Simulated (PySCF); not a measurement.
**C2H9AlGe (SMILES [CH3][Al]([CH3])[GeH3]) at 6 levels**

Aim: a comparison of 6 runs (HF/3-21G, HF/def2-SVP, PBE0/def2-SVP, r2SCAN/6-311G**, TPSS/def2-SVPD, TPSS/def2-TZVP) of C2H9AlGe. 

The calculation is run with PySCF 2.14.0.

2 further runs of the same task are left out: 2 set aside as unsound or not needed.

## Step 1: The system as given

C2H9AlGe: 13 atoms, total charge 0, spin state singlet. SMILES: `[CH3][Al]([CH3])[GeH3]`. The shape is that of a PBE0-D4/def2-TZVP optimisation.

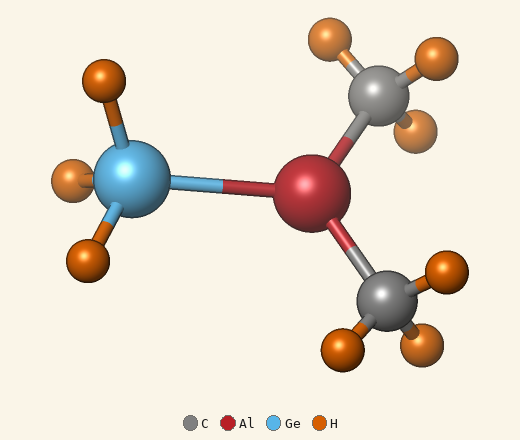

Viewed from a chosen angle; carbon grey, aluminium red, germanium blue, hydrogen orange.

## Step 2: Energy and gradient at HF/3-21G (run 1)

File input.py:

```python
# [CH3][Al]([CH3])[GeH3]
from pyscf import gto, scf

mol = gto.M(
    atom='''
C     -0.930501     3.661911    -1.015539
Al     0.171209     0.315584     0.096187
C      3.111434    -0.002079     2.310946
Ge    -2.125942    -3.548906    -1.267439
H      0.603579     4.646081    -1.998385
H     -1.422964     4.840533     0.614728
H     -2.563791     3.614290    -2.275986
H      2.823062     1.072231     4.057620
H      4.790267     0.804267     1.405200
H      3.549662    -1.950386     2.831755
H     -3.141292    -5.086198     0.998720
H     -4.421770    -3.038680    -2.992381
H     -0.404212    -5.394412    -2.737268
''',
    spin=0,
    charge=0,
    basis='3-21g',
    verbose=4,
    max_memory=1860,
    unit='bohr',
)

calc0 = scf.RHF(mol)
calc0.conv_tol = 1e-10
calc0.kernel()
if not calc0.converged:
    calc0 = calc0.newton().run(calc0.mo_coeff, calc0.mo_occ)

energy = calc0.e_tot
print(f'total energy: {energy:.8f} hartree')
grad = calc0.nuc_grad_method().kernel()
calc0.analyze()
```

The run is started by

```
$ OMP_NUM_THREADS=1 python input.py
```

What it wrote:

```text
PySCF version 2.14.0

[... 66 lines left out ...]
total energy: -2386.46203381 hartree
[... 20 lines left out ...]
MO #1   energy= -402.646963226718  occ= 2
[... 6 lines left out ...]
MO #8   energy= -11.1346605127327  occ= 2
[... 6 lines left out ...]
MO #15  energy= -3.16290572170846  occ= 2
[... 6 lines left out ...]
MO #22  energy= -0.928055679160421 occ= 2
[... 6 lines left out ...]
MO #29  energy= -0.514673628455206 occ= 2
[... 6 lines left out ...]
MO #36  energy= 0.148435644342421  occ= 0
[... 6 lines left out ...]
MO #43  energy= 0.340624500800459  occ= 0
[... 6 lines left out ...]
MO #50  energy= 0.462001269181965  occ= 0
[... 6 lines left out ...]
MO #57  energy= 1.07985359004428   occ= 0
[... 6 lines left out ...]
MO #64  energy= 1.35852741180973   occ= 0
[... 6 lines left out ...]
MO #71  energy= 1.98594887275476   occ= 0
[... 48 lines left out ...]
pop of  3 Ge 5py          0.00524
pop of  3 Ge 5pz          0.00552
pop of  3 Ge 3dxy         1.99662
pop of  3 Ge 3dyz         1.99629
pop of  3 Ge 3dz^2        1.99878
pop of  3 Ge 3dxz         1.99539
pop of  3 Ge 3dx2-y2      1.99841
pop of  4 H 1s            0.89157
pop of  4 H 2s            0.00708
pop of  5 H 1s            0.89149
pop of  5 H 2s            0.00705
pop of  6 H 1s            0.89193
pop of  6 H 2s            0.00759
pop of  7 H 1s            0.89142
pop of  7 H 2s            0.00709
pop of  8 H 1s            0.89142
pop of  8 H 2s            0.00707
pop of  9 H 1s            0.89275
pop of  9 H 2s            0.00751
pop of  10 H 1s           1.09835
pop of  10 H 2s           0.00097
pop of  11 H 1s           1.09926
pop of  11 H 2s           0.00098
pop of  12 H 1s           1.09831
pop of  12 H 2s           0.00097
 ** Mulliken atomic charges  **
charge of    0C =     -0.59659
charge of    1Al =      0.73273
charge of    2C =     -0.59640
charge of    3Ge =      0.15307
charge of    4H =      0.10135
charge of    5H =      0.10146
charge of    6H =      0.10048
charge of    7H =      0.10149
charge of    8H =      0.10151
charge of    9H =      0.09975
charge of   10H =     -0.09932
charge of   11H =     -0.10024
charge of   12H =     -0.09929
Dipole moment(X, Y, Z, Debye):  0.87090,  1.48284,  0.51496
```

Wall time 9.6 s (1 thread of Intel Xeon at 2.50GHz (Skylake/Cascade Lake), shared host); peak memory 0.14 GiB.

## Step 3: Energy and gradient at HF/def2-SVP (run 2)

File input.py:

```python
# [CH3][Al]([CH3])[GeH3]
import pyscf.grad
from pyscf import gto, scf

mol = gto.Mole()
mol.atom = '''
C     -0.492400     1.937800    -0.537400
Al     0.090600     0.167000     0.050900
C      1.646500    -0.001100     1.222900
Ge    -1.125000    -1.878000    -0.670700
H      0.319400     2.458600    -1.057500
H     -0.753000     2.561500     0.325300
H     -1.356700     1.912600    -1.204400
H      1.493900     0.567400     2.147200
H      2.534900     0.425600     0.743600
H      1.878400    -1.032100     1.498500
H     -1.662300    -2.691500     0.528500
H     -2.339900    -1.608000    -1.583500
H     -0.213900    -2.854600    -1.448500
'''
mol.max_memory = 1860
mol.verbose = 4
mol.spin = 0
mol.charge = 0
mol.basis = 'def2-svp'
mol.build()

mf = scf.RHF(mol)
mf.conv_tol = 1e-10
mf.kernel()
if not mf.converged:
    mf = mf.newton().run(mf.mo_coeff, mf.mo_occ)

energy = mf.e_tot
print('E = %.10f Eh' % energy)
grad = mf.Gradients().kernel()
mf.analyze()
```

The run is started by

```
$ OMP_NUM_THREADS=1 python input.py
```

What it wrote:

```text
PySCF version 2.14.0

[... 90 lines left out ...]
MO #2   energy= -58.43949002375    occ= 2
[... 10 lines left out ...]
MO #13  energy= -4.87652319714122  occ= 2
[... 10 lines left out ...]
MO #24  energy= -0.70822334670551  occ= 2
[... 10 lines left out ...]
MO #35  energy= 0.112965311087171  occ= 0
[... 10 lines left out ...]
MO #46  energy= 0.300601126980343  occ= 0
[... 10 lines left out ...]
MO #57  energy= 0.627630615190534  occ= 0
[... 10 lines left out ...]
MO #68  energy= 0.841349391955699  occ= 0
[... 10 lines left out ...]
MO #79  energy= 1.14931171700896   occ= 0
[... 10 lines left out ...]
MO #90  energy= 1.81770903535817   occ= 0
[... 10 lines left out ...]
MO #101 energy= 2.21120240188805   occ= 0
[... 10 lines left out ...]
MO #112 energy= 2.77657056216523   occ= 0
[... 10 lines left out ...]
MO #123 energy= 3.31764817439812   occ= 0
[... 100 lines left out ...]
pop of  8 H 1s            0.89888
pop of  8 H 2s            0.00613
pop of  8 H 2px           0.00118
pop of  8 H 2py           0.00023
pop of  8 H 2pz           0.00032
pop of  9 H 1s            0.90021
pop of  9 H 2s            0.00679
pop of  9 H 2px           0.00021
pop of  9 H 2py           0.00132
pop of  9 H 2pz           0.00019
pop of  10 H 1s           1.09824
pop of  10 H 2s           0.00127
pop of  10 H 2px          0.00039
pop of  10 H 2py          0.00091
pop of  10 H 2pz          0.00166
pop of  11 H 1s           1.10029
pop of  11 H 2s           0.00136
pop of  11 H 2px          0.00189
pop of  11 H 2py          0.00008
pop of  11 H 2pz          0.00106
pop of  12 H 1s           1.09818
pop of  12 H 2s           0.00127
pop of  12 H 2px          0.00093
pop of  12 H 2py          0.00128
pop of  12 H 2pz          0.00076
 ** Mulliken atomic charges  **
charge of    0C =     -0.58150
charge of    1Al =      0.77840
charge of    2C =     -0.58122
charge of    3Ge =      0.13795
charge of    4H =      0.09303
charge of    5H =      0.09322
charge of    6H =      0.09192
charge of    7H =      0.09322
charge of    8H =      0.09326
charge of    9H =      0.09129
charge of   10H =     -0.10248
charge of   11H =     -0.10468
charge of   12H =     -0.10241
Dipole moment(X, Y, Z, Debye):  0.80040,  1.40258,  0.46949
```

Run time: 58 s. Hardware: 1 thread of Intel Xeon at 2.50GHz (Skylake/Cascade Lake), shared host; peak memory 0.34 GiB.

Runs 3 to 5 aren't shown in full; the table further down has their settings and results.

## Step 4: Energy and forces at TPSS/def2-TZVP (run 6)

File geometry.xyz:

```xyz
13
C2H9AlGe
C     -0.492400     1.937800    -0.537400
Al     0.090600     0.167000     0.050900
C      1.646500    -0.001100     1.222900
Ge    -1.125000    -1.878000    -0.670700
H      0.319400     2.458600    -1.057500
H     -0.753000     2.561500     0.325300
H     -1.356700     1.912600    -1.204400
H      1.493900     0.567400     2.147200
H      2.534900     0.425600     0.743600
H      1.878400    -1.032100     1.498500
H     -1.662300    -2.691500     0.528500
H     -2.339900    -1.608000    -1.583500
H     -0.213900    -2.854600    -1.448500
```

File input.py:

```python
import pyscf.grad
from pyscf import gto, dft

mol = gto.Mole()
mol.atom = 'geometry.xyz'
mol.spin = 0
mol.basis = 'def2-tzvp'
mol.max_memory = 1860
mol.verbose = 4
mol.build()

ks = dft.RKS(mol, xc='tpss')
ks.conv_tol = 1e-10
ks.grids.level = 5
ks.kernel()
if not ks.converged:
    ks = ks.newton().run(ks.mo_coeff, ks.mo_occ)

e_tot = ks.e_tot
print(f'total energy: {e_tot:.8f} hartree')
grad = ks.Gradients().kernel()
ks.analyze()
```

The run is started by

```
$ OMP_NUM_THREADS=1 python input.py
```

What it wrote:

```text
PySCF version 2.14.0

[... 109 lines left out ...]
MO #3   energy= -49.2656856094402  occ= 2
[... 17 lines left out ...]
MO #21  energy= -1.06304569616969  occ= 2
[... 17 lines left out ...]
MO #39  energy= 0.0483028011723427 occ= 0
[... 17 lines left out ...]
MO #57  energy= 0.244553805617172  occ= 0
[... 17 lines left out ...]
MO #75  energy= 0.503465558986964  occ= 0
[... 17 lines left out ...]
MO #93  energy= 0.900599788661808  occ= 0
[... 17 lines left out ...]
MO #111 energy= 1.22908223585294   occ= 0
[... 17 lines left out ...]
MO #129 energy= 1.88109489028718   occ= 0
[... 17 lines left out ...]
MO #147 energy= 2.38719265717948   occ= 0
[... 17 lines left out ...]
MO #165 energy= 2.88679232536464   occ= 0
[... 17 lines left out ...]
MO #183 energy= 3.58565980516887   occ= 0
[... 17 lines left out ...]
MO #201 energy= 22.1948224826152   occ= 0
[... 178 lines left out ...]
pop of  8 H 2pz           0.00021
pop of  9 H 1s            0.87280
pop of  9 H 2s            0.00433
pop of  9 H 3s            0.00236
pop of  9 H 2px           0.00014
pop of  9 H 2py           0.00043
pop of  9 H 2pz           0.00010
pop of  10 H 1s           1.04525
pop of  10 H 2s           0.00321
pop of  10 H 3s           0.00040
pop of  10 H 2px          0.00025
pop of  10 H 2py          0.00054
pop of  10 H 2pz          0.00098
pop of  11 H 1s           1.04999
pop of  11 H 2s           0.00331
pop of  11 H 3s           0.00039
pop of  11 H 2px          0.00109
pop of  11 H 2py          0.00010
pop of  11 H 2pz          0.00063
pop of  12 H 1s           1.04513
pop of  12 H 2s           0.00320
pop of  12 H 3s           0.00040
pop of  12 H 2px          0.00058
pop of  12 H 2py          0.00075
pop of  12 H 2pz          0.00046
 ** Mulliken atomic charges  **
charge of    0C =     -0.63867
charge of    1Al =      0.73273
charge of    2C =     -0.63849
charge of    3Ge =     -0.02890
charge of    4H =      0.12234
charge of    5H =      0.12264
charge of    6H =      0.12029
charge of    7H =      0.12241
charge of    8H =      0.12249
charge of    9H =      0.11983
charge of   10H =     -0.05064
charge of   11H =     -0.05550
charge of   12H =     -0.05052
Dipole moment(X, Y, Z, Debye):  0.76445,  1.33167,  0.44949
```

It took 11 min on 1 thread of Intel Xeon at 2.50GHz (Skylake/Cascade Lake), shared host; peak memory 1.7 GiB.

## Step 5: The series

| run | level | integration grid | energy (Eh) | dipole moment (D) | HOMO energy (eV) | LUMO energy (eV) | wall time |
| --- | --- | --- | --- | --- | --- | --- | --- |
| 1 | HF/3-21G | – | -2386.462034 | 1.80 | -9.48 | 1.44 | 9.6 s |
| 2 | HF/def2-SVP | – | -2397.869390 | 1.68 | -9.62 | 1.48 | 58 s |
| 3 | PBE0/def2-SVP | 5 | -2400.190543 | 1.68 | -7.10 | -1.31 | 2.7 min |
| 4 | r2SCAN/6-311G** | 5 | -2400.964739 | 1.65 | -6.31 | -1.83 | 4.6 min |
| 5 | TPSS/def2-SVPD | 5 | -2400.697594 | 1.58 | -6.21 | -1.97 | 6.2 min |
| 6 | TPSS/def2-TZVP | 5 | -2401.121576 | 1.60 | -6.19 | -1.95 | 11 min |

## Step 6: Results

| quantity | value |
| --- | --- |
| run 6: total energy | -2401.12158 Eh |
| run 6: dipole moment | 1.60 D |
| run 6: HOMO energy | -6.19 eV |
| run 6: LUMO energy | -1.95 eV |
| run 6: HOMO–LUMO gap | 4.23 eV |
| run 6: largest force on an atom | 0.143 eV/Å |

The dipole moment (its size) runs from 1.58 D (TPSS/def2-SVPD) to 1.80 D (HF/3-21G). The two ends differ in method and basis. The HOMO–LUMO gap runs from 4.23 eV (TPSS/def2-TZVP) to 11.10 eV (HF/def2-SVP). Totals of different functionals can't be ranked against each other. All runs together took 25 min, the longest 11 min.
